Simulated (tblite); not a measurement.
Frequency calculation of C₈H₂₄Se₂Si₄

- system: C₈H₂₄Se₂Si₄, SMILES C[Si]1(C)[Se][Si](C)(C)[Si](C)(C)[Se][Si]1(C)C
- method: GFN2-xTB harmonic vibrations, gas phase (tblite 0.8.0)

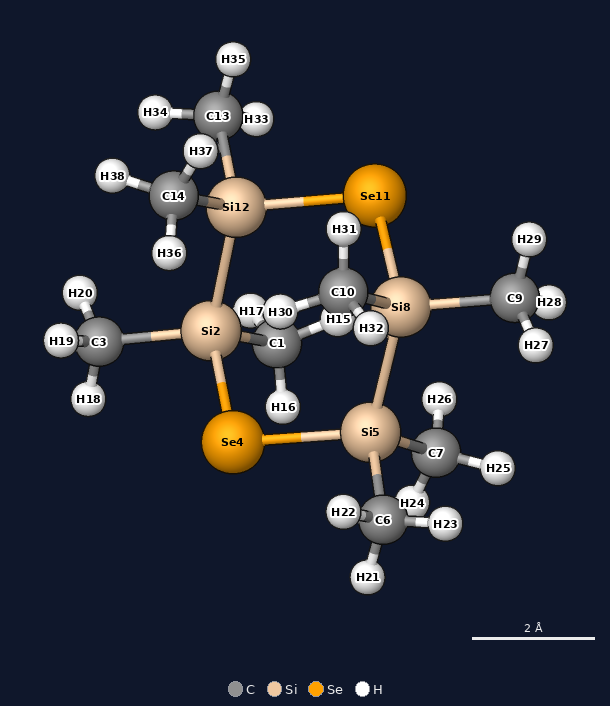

Figure 1. The structure as given in the input (ball-and-stick view, seen at a tilt; atoms are numbered from 1 in the order of the input). Bond lengths as drawn: C–H 1.09 Å, C–Si 1.91 Å, Se–Si 2.35 Å and Si–Si 2.36 Å.

## The input
```
{"job": {"kind": "ir", "xc": "GFN2-xTB", "basis": "xTB"}, "charge": 0, "multiplicity": 1}
C     -1.923705    -2.214363    -1.246712
Si    -1.932077    -1.050495     0.269118
C     -3.460657    -1.414374     1.347201
Se    -0.145811    -1.630414     1.676534
Si     1.776901    -1.206979     0.396750
C      3.188360    -1.582690     1.620609
C      1.840837    -2.459325    -1.044753
Si     1.889534     1.034497    -0.330828
C      3.376340     1.288703    -1.495178
C      2.011602     2.270515     1.121341
Se     0.064962     1.628683    -1.679823
Si    -1.817689     1.226141    -0.336121
C     -3.264211     1.722061    -1.472892
C     -1.757881     2.399376     1.170440
H     -1.264031    -1.835758    -2.021998
H     -1.592425    -3.214298    -0.981367
H     -2.919234    -2.293386    -1.672281
H     -3.494066    -2.462806     1.628627
H     -3.434520    -0.831908     2.263079
H     -4.379283    -1.176875     0.819899
H      3.124016    -2.604704     1.981947
H      3.135720    -0.928474     2.485387
H      4.159580    -1.450208     1.154199
H      1.553328    -3.456032    -0.721912
H      2.844966    -2.516030    -1.453331
H      1.174123    -2.163777    -1.848755
H      4.312849     1.074825    -0.989842
H      3.303641     0.639708    -2.362190
H      3.412956     2.312169    -1.856497
H      1.330855     1.999787     1.922523
H      1.773981     3.282526     0.806026
H      3.016796     2.275818     1.531174
H     -3.277689     1.109679    -2.369131
H     -4.217939     1.605396    -0.968095
H     -3.173179     2.757432    -1.787969
H     -1.139187     1.984314     1.960333
H     -1.354988     3.372378     0.904265
H     -2.753113     2.549539     1.576855
```

The first line tells a small driver script what to run in tblite; the rest is the geometry in Å.

Command:
```bash
OMP_NUM_THREADS=2 python <driver script> task.json out
```

## Log
```
mode    cm-1     km/mol
  1       4.4      0.07
  2      44.5      3.67
  3      45.5      1.92
  4      47.1      0.02
  5      62.7      2.30
  6      71.0      0.00
  7      85.8      0.00
  8      91.8      0.01
  9     101.2      0.08
 10     102.9      0.06
 11     103.3      0.15
 12     105.2      0.40
 13     107.3      0.44
 14     109.3      0.52
 15     110.0      0.29
 16     115.8      0.11
 17     123.1      5.19
 18     129.0      0.68
 19     131.0      0.04
 20     131.5      0.04
 21     134.8      0.00
 22     148.8      3.97
 23     154.7      0.00
 24     156.5      0.91
 25     159.7      0.02
 26     169.1      0.37
 27     172.7     30.29
 28     179.7      0.20
 29     182.5      0.01
 30     201.7     31.84
 31     255.5      0.95
 32     258.7     81.59
 33     271.8      1.00
 34     319.8     97.75
 35     410.4     62.95
 36     417.9      2.71
 37     673.5      0.41
 38     675.9     47.88
 39     687.1     70.31
 40     690.3      0.05
 41     732.8     16.11
 42     736.2      1.02
 43     736.9      1.07
 44     740.2     48.86
 45     777.8      0.41
 46     779.0      0.54
 47     780.2      1.43
 48     780.9      2.01
 49     793.8      0.11
 50     797.3     46.98
 51     801.2      0.80
 52     806.1      0.94
 53     811.4     73.45
 54     820.7    468.43
 55     822.2      7.32
 56     824.9    363.27
 57     828.2     11.19
 58     829.8    423.81
 59     834.5      8.87
 60     842.6      0.00
 61    1352.5      0.81
 62    1353.5      0.06
 63    1357.9      0.09
 64    1359.1     31.73
 65    1359.4     21.93
 66    1360.2     27.65
 67    1360.8     25.76
 68    1361.3     10.44
 69    1464.3      0.05
 70    1465.0      0.63
 71    1466.7      0.04
 72    1468.0      0.61
 73    1469.9      3.36
 74    1470.9      0.02
 75    1472.6      1.54
 76    1472.9      1.17
 77    1473.6      0.50
 78    1474.8      0.05
 79    1475.8      0.04
 80    1476.7      0.67
 81    1477.6      0.17
 82    1478.5      1.16
 83    1483.5      0.07
 84    1483.9      0.00
 85    3031.2      4.09
 86    3032.3      1.58
 87    3033.0      1.22
 88    3034.3     13.96
 89    3035.1     18.05
 90    3036.5     14.45
 91    3037.5      2.23
 92    3037.9      2.56
 93    3038.4      8.14
 94    3038.5      8.23
 95    3039.7     64.45
 96    3040.0      8.71
 97    3040.2     13.56
 98    3040.3      0.51
 99    3042.1     12.66
100    3042.2      6.42
101    3042.7      3.39
102    3043.1     26.52
103    3044.0     50.66
104    3044.2     64.84
105    3044.5      2.40
106    3045.8     27.70
107    3046.0      4.94
108    3047.0     19.75
```

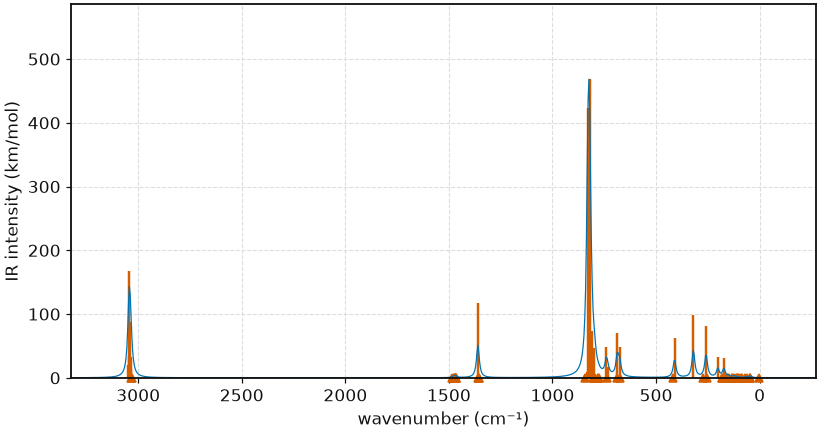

Figure 2. Harmonic infrared spectrum, unscaled: sticks (degenerate modes added up, dark ones marked on the axis) with a Lorentzian envelope of 16 cm⁻¹ full width, scaled to the tallest stick. 108 modes from 4 to 3047 cm⁻¹, none imaginary. The strongest line is at 821 cm⁻¹ (468 km/mol).

## Summary

```csv
quantity,value
outcome,converged
total energy,−1161.7763 eV
zero-point energy,187.8680 kcal/mol
hardware,"2 CPU threads, shared host"
wall time,11 s (CPU time 21 s)
peak memory,0.19 GiB
```

Hardware used: 2 threads of Intel Xeon Platinum 8488C. The machine was shared with other jobs.
